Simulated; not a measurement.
System: C$_{2}$H$_{12}$N$_{2}$Si$_{2}$.

```yaml
atoms:
  - { symbol: Si, position_ang: [-0.2595, -0.4056, -0.0815] }
  - { symbol: N, position_ang: [0.7823, -0.2758, -1.4342] }
  - { symbol: C, position_ang: [0.7526, 0.8114, -2.3899] }
  - { symbol: N, position_ang: [-0.0841, 1.0013, 0.8859] }
  - { symbol: C, position_ang: [-1.1294, 1.6058, 1.6795] }
  - { symbol: H, position_ang: [0.8472, 1.2548, 1.1781] }
  - { symbol: H, position_ang: [-1.7270, -0.4125, -0.3831] }
  - { symbol: Si, position_ang: [0.3103, -2.4398, 0.9563] }
  - { symbol: H, position_ang: [1.2336, -1.1093, -1.7735] }
  - { symbol: H, position_ang: [0.1422, 0.5902, -3.2744] }
  - { symbol: H, position_ang: [0.3347, 1.6988, -1.9104] }
  - { symbol: H, position_ang: [1.7606, 1.0703, -2.7285] }
  - { symbol: H, position_ang: [-1.1319, 1.2749, 2.7258] }
  - { symbol: H, position_ang: [-2.1015, 1.3472, 1.2538] }
  - { symbol: H, position_ang: [-1.0504, 2.6978, 1.6724] }
  - { symbol: H, position_ang: [-0.6442, -2.7377, 2.0613] }
  - { symbol: H, position_ang: [1.6779, -2.3747, 1.5479] }
  - { symbol: H, position_ang: [0.2868, -3.5972, 0.0144] }
```

The reactant side of a reaction path; geometry: PBE0-D4/def2-TZVP.

These are results of RKS PBE0-D4/def2-TZVPP, not measurements.

**Predict the electron density and electron localisation function between the atoms.**

C–N (1.45 Å): ρ is about 1.9 e/Å³ halfway; the ELF peaks at about 0.90 between the atoms (a shared electron pair).
Si–N (1.71 Å): the density is about 1.1 e/Å³ at the midpoint; the ELF peaks at about 0.90 between the atoms (a polar covalent bond).
Si–Si (2.35 Å): ρ at the midpoint is about 0.65 e/Å³; the ELF peaks at about 1 between the atoms, as expected for localised, covalent bonding.
Si–H (1.49 Å): ρ is about 0.79 e/Å³ halfway; the ELF climbs to about 1 towards the hydrogen, as it does in any bond to H.

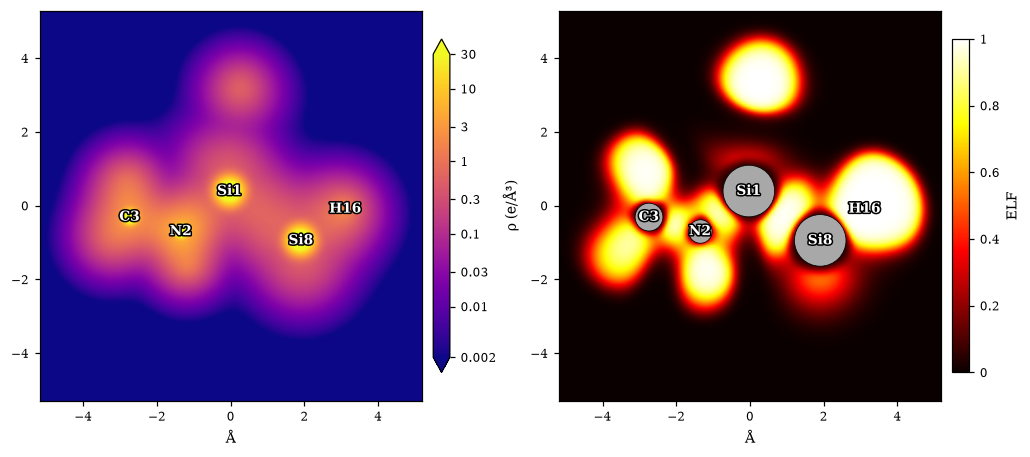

Computed electron density and electron localisation function on the plane of atoms N2, Si1 and Si8, in this order. Grey discs cover the atomic cores in the ELF map. 

Time and hardware: the PBE0-D4/def2-TZVPP run behind this (18 atoms in its input) took 14 s on one NVIDIA H100 GPU, with 2 threads of AMD EPYC 7R13. Launch command: `dft run in.yaml --threads 2 --pin off --events-out ev --progress --plain --max-ram 32768MiB --backend cuda --devices 0, --max-vram 18GiB`. The host and GPU were shared with other jobs. The program was a development build.
